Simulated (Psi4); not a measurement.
**One shape, several levels: quartet C2H3S**

Wanted: a comparison of 3 runs (UBHLYP/aug-cc-pVDZ, UM06-L/aug-cc-pVDZ, UPBE0/aug-cc-pVDZ) of quartet C2H3S. 

The calculation is run with Psi4 1.11.

## (1) The structure to begin with

The species is C2H3S (6 atoms), typed as a quartet with charge 0. As SMILES of the parent species, `C[C]=S`. The shape is that of a GFN2-xTB optimisation. That shape belongs to the parent species and isn't relaxed for this state.

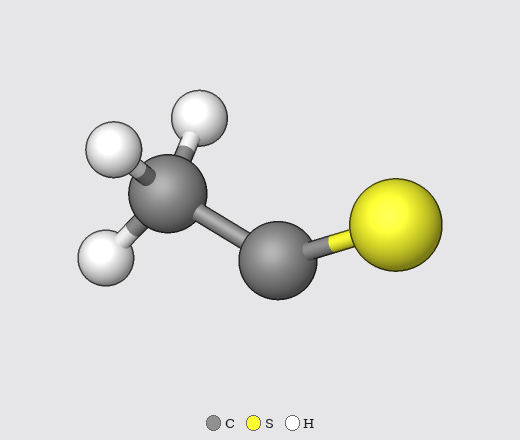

Viewed from a chosen angle; carbon grey, sulfur yellow, hydrogen white.

## (2) The energy at UBHLYP/aug-cc-pVDZ (run 1)

calc.dat

```
memory 1600 MB

molecule {
  0 4
  C     -0.346380     0.309820    -0.233500
  C      0.206870    -0.890160     0.383440
  S      1.579630    -1.298300     1.037820
  H     -1.386870     0.160740    -0.523040
  H      0.233690     0.564840    -1.123230
  H     -0.286940     1.153060     0.458510
  units angstrom
  symmetry c1
  no_reorient
  no_com
}

set {
  basis aug-cc-pVDZ
  reference uks
  puream true
  e_convergence 1e-09
  d_convergence 1e-08
  scf_type pk
  dft_radial_points 99
  dft_spherical_points 590
  maxiter 200
}

E, wfn = energy("bhhlyp", return_wfn=True)
oeprop(wfn, "DIPOLE", "WIBERG_LOWDIN_INDICES", "MAYER_INDICES")
```

Started as:

```console
psi4 -i calc.dat -o calc.out -n 1
```

calc.out:

```text
Psi4 1.11 release

   => Loading Basis Set <=

    Name: AUG-CC-PVDZ
    Role: ORBITAL
    Keyword: BASIS

         ---------------------------------------------------------
                                   SCF
                              UKS Reference
                        1 Threads,   1525 MiB Core
         ---------------------------------------------------------

  ==> Geometry <==

    Molecular point group: c1
    Full point group: C1

    Geometry (in Angstrom), charge = 0, multiplicity = 4:

[... 142 lines left out ...]
   @UKS iter SAD:  -475.56759901388773   -4.75568e+02   0.00000e+00
[... 4 lines left out ...]
   @UKS iter   5:  -475.96825884191878   -9.21513e-04   9.46935e-05 DIIS
[... 4 lines left out ...]
   @UKS iter  10:  -475.96853759895350   -3.14038e-07   9.58204e-07 DIIS
[... 4 lines left out ...]
   @UKS iter  15:  -475.96853777506334   -9.04114e-08   2.70031e-07 DIIS
[... 4 lines left out ...]
  Energy and wave function converged.
[... 12 lines left out ...]
   @S   Observed:                1.500000000E+00
[... 50 lines left out ...]
    Two-Electron Energy =                 280.5604722530865160
[... 27 lines left out ...]
 Dipole X            :        -43.7071881           43.4578427           -0.2493454
[... 20 lines left out ...]
 Dipole Z            :        -31.0340399           30.8346612           -0.1993787
[... 115 lines left out ...]
                 6

    1     0.45964978216409
    2     0.12014374531050
    3     0.02139581580638
    4     0.07867611167116
    5     0.07990081096383
    6     0.00000000000000

  Beta Contribution:
  Irrep: 1 Size: 6 x 6

                 1                   2                   3                   4                   5

    1     0.00000000000000     0.68518428383576     0.17587597051480     0.43117982320748     0.43377003003125
    2     0.68518428383576     0.00000000000000     1.14920013186867     0.12028113618623     0.11769345269071
    3     0.17587597051480     1.14920013186867     0.00000000000000     0.01390701215974     0.01891397123728
    4     0.43117982320748     0.12028113618623     0.01390701215974     0.00000000000000     0.07726381254246
    5     0.43377003003125     0.11769345269071     0.01891397123728     0.07726381254246     0.00000000000000
    6     0.43293973343101     0.11745200209881     0.01865739368699     0.07718146038977     0.07686208720011

                 6

    1     0.43293973343101
    2     0.11745200209881
    3     0.01865739368699
    4     0.07718146038977
    5     0.07686208720011
    6     0.00000000000000

  Atomic Valences:

 #  #
 Irrep: 1
      1:    4.697459077442451
      2:    5.058606048167428
      3:    3.163721816812367
      4:    1.466726569592222
      5:    1.485525788114590
      6:    1.482858942722646

    Psi4 run time: 0:00:56.56
```

Run time: 58 s. Hardware: 1 thread of Intel Xeon Platinum 8259CL at 2.50GHz (Skylake/Cascade Lake), shared host; peak memory 0.81 GiB.

## (3) The energy at UM06-L/aug-cc-pVDZ (run 2)

run.py

```python
import numpy as np
from ase.calculators.psi4 import Psi4
from ase import Atoms

mol = Atoms(['C', 'C', 'S', 'H', 'H', 'H'], positions=[
    [-0.346380, 0.309820, -0.233500],
    [0.206870, -0.890160, 0.383440],
    [1.579630, -1.298300, 1.037820],
    [-1.386870, 0.160740, -0.523040],
    [0.233690, 0.564840, -1.123230],
    [-0.286940, 1.153060, 0.458510],
])
calc = Psi4(atoms=mol, method='m06-l', basis='aug-cc-pVDZ', memory='1600MB', num_threads=1, charge=0, multiplicity=4, label='calc', reference='uks')
calc.psi4.set_options({'puream': True, 'e_convergence': 1e-09, 'd_convergence': 1e-08, 'scf_type': 'pk', 'dft_radial_points': 99, 'dft_spherical_points': 590, 'maxiter': 200})
mol.calc = calc

print(f'energy: {mol.get_potential_energy():.6f} eV')
```

Started as:

```console
python run.py
```

calc.dat:

```text
=> Loading Basis Set <=

    Name: AUG-CC-PVDZ
    Role: ORBITAL
    Keyword: BASIS

         ---------------------------------------------------------
                                   SCF
                              UKS Reference
                        1 Threads,   1525 MiB Core
         ---------------------------------------------------------

  ==> Geometry <==

    Molecular point group: c1
    Full point group: C1

    Geometry (in Angstrom), charge = 0, multiplicity = 4:

[... 138 lines left out ...]
   @UKS iter   1:  -475.55368915543681    1.15388e-01   8.69390e-03 ADIIS/DIIS
[... 3 lines left out ...]
   @UKS iter   5:  -476.00169973914524   -2.06192e-02   2.37064e-04 ADIIS/DIIS
[... 3 lines left out ...]
   @UKS iter   9:  -476.00229340774473   -1.09532e-06   3.41091e-06 DIIS
[... 3 lines left out ...]
   @UKS iter  13:  -476.00229355239861   -5.01097e-09   2.15412e-07 DIIS
[... 3 lines left out ...]
   @UKS iter  17:  -476.00229356653051   -1.30683e-10   1.65993e-08 DIIS
[... 11 lines left out ...]
   @S^2 Expected:                3.750000000E+00
[... 40 lines left out ...]
    Final Occupation by Irrep:
[... 12 lines left out ...]
    Two-Electron Energy =                 298.8953725881684704
[... 3 lines left out ...]
    Total Energy =                       -476.0022935665343766
[... 1 line left out ...]
  UHF NO Occupations:
  HONO-2 :   15  A 1.0000000
  HONO-1 :   16  A 1.0000000
  HONO-0 :   17  A 1.0000000
  LUNO+0 :   18  A 0.0027676
  LUNO+1 :   19  A 0.0018673
  LUNO+2 :   20  A 0.0013136
  LUNO+3 :   21  A 0.0006684

Computation Completed

Properties will be evaluated at   0.000000,   0.000000,   0.000000 [a0]

Properties computed using the SCF density matrix

 Multipole Moments:

 ------------------------------------------------------------------------------------
     Multipole            Electronic (a.u.)      Nuclear  (a.u.)        Total (a.u.)
 ------------------------------------------------------------------------------------

 L = 1.  Multiply by 2.5417464519 to convert [e a0] to [Debye]
 Dipole X            :          3.2848827           -3.5881840           -0.3033013
 Dipole Y            :         -3.6439573            3.9682864            0.3243291
 Dipole Z            :          2.4866070           -2.7117238           -0.2251168
 Magnitude           :                                                    0.4978540

 ------------------------------------------------------------------------------------

	total time  =        107 seconds =       1.78 minutes
```

The script printed:

```text
energy: -12952.682159 eV
```

Run time: 1.8 min. Hardware: 1 thread of Intel Xeon Platinum 8259CL at 2.50GHz (Skylake/Cascade Lake), shared host; peak memory 0.88 GiB.

## (4) Energy and forces at UPBE0/aug-cc-pVDZ (run 3)

c2h3s.xyz

```xyz
6
C2H3S
C     -0.346380     0.309820    -0.233500
C      0.206870    -0.890160     0.383440
S      1.579630    -1.298300     1.037820
H     -1.386870     0.160740    -0.523040
H      0.233690     0.564840    -1.123230
H     -0.286940     1.153060     0.458510
```

c2h3s_ase.py

```python
import numpy as np
from ase.calculators.psi4 import Psi4
from ase.io import read

atoms = read('c2h3s.xyz')
calc = Psi4(atoms=atoms, method='pbe0', basis='aug-cc-pVDZ', memory='1600MB', num_threads=1, charge=0, multiplicity=4, label='psi4-calc', reference='uks')
calc.psi4.set_options({'puream': True, 'e_convergence': 1e-09, 'd_convergence': 1e-08, 'scf_type': 'pk', 'dft_radial_points': 99, 'dft_spherical_points': 590, 'maxiter': 200})
atoms.calc = calc

forces = atoms.get_forces()
print(f'energy: {atoms.get_potential_energy():.6f} eV')
print('forces / eV A^-1')
print(np.round(forces, 5))
```

Started as:

```console
python c2h3s_ase.py
```

psi4-calc.dat, cut to the lines that bear on the results:

```text
[...]
   @UKS iter   2:  -474.62485844032580    8.16501e-01   1.30153e-02 ADIIS/DIIS
[...]
   @UKS iter  17:  -475.78114253837691   -9.97522e-09   4.39205e-08 DIIS
[...]
   @S^2 Expected:                3.750000000E+00
[...]
  @UKS Final Energy:  -475.78114253878675
[...]
  -Total Gradient:
     Atom            X                  Y                   Z
    ------   -----------------  -----------------  -----------------
       1       -0.020411789720     0.002176250569    -0.005980923839
       2        0.126823284044    -0.015777195977     0.051783096297
       3       -0.116030794155     0.026775340170    -0.052709615250
       4        0.006220926190     0.002256860386     0.000653158284
       5       -0.000617456717    -0.005491573414     0.010435329278
       6        0.004016272643    -0.009933910569    -0.004182946677
[...]
```

The script printed:

```text
energy: -12946.664333 eV
forces / eV A^-1
[[ 1.04962 -0.11191  0.30755]
 [-6.52152  0.8113  -2.66279]
 [ 5.96654 -1.37684  2.71044]
 [-0.31989 -0.11605 -0.03359]
 [ 0.03175  0.28239 -0.53661]
 [-0.20653  0.51082  0.2151 ]]
```

Wall time 82 s (1 thread of Intel Xeon Platinum 8259CL at 2.50GHz (Skylake/Cascade Lake), shared host); peak memory 0.85 GiB.

## (5) All runs side by side

| run | level | task | energy (Eh) | dipole moment (D) | HOMO energy (eV) | ⟨S²⟩ | wall time |
| --- | --- | --- | --- | --- | --- | --- | --- |
| 1 | UBHLYP/aug-cc-pVDZ | energy | -475.968538 | 1.12 | -5.76 | 3.765 | 58 s |
| 2 | UM06-L/aug-cc-pVDZ | energy | -476.002294 | 1.27 | -3.57 | 3.764 | 1.8 min |
| 3 | UPBE0/aug-cc-pVDZ | gradient | -475.781143 | 1.19 | -4.64 | 3.761 | 82 s |

## (6) What came out

```
                                 quantity          value
                      run 3: total energy  -475.78114 Eh
                     run 3: dipole moment         1.19 D
run 3: HOMO energy (highest over α and β)       -4.64 eV
                              run 3: ⟨S²⟩          3.761
          run 3: largest force on an atom     7.091 eV/Å
```

In words: The dipole moment runs from 1.12 D (UBHLYP/aug-cc-pVDZ) to 1.27 D (UM06-L/aug-cc-pVDZ). Totals of different functionals can't be ranked against each other. All runs together took 4.2 min, the longest 1.8 min.
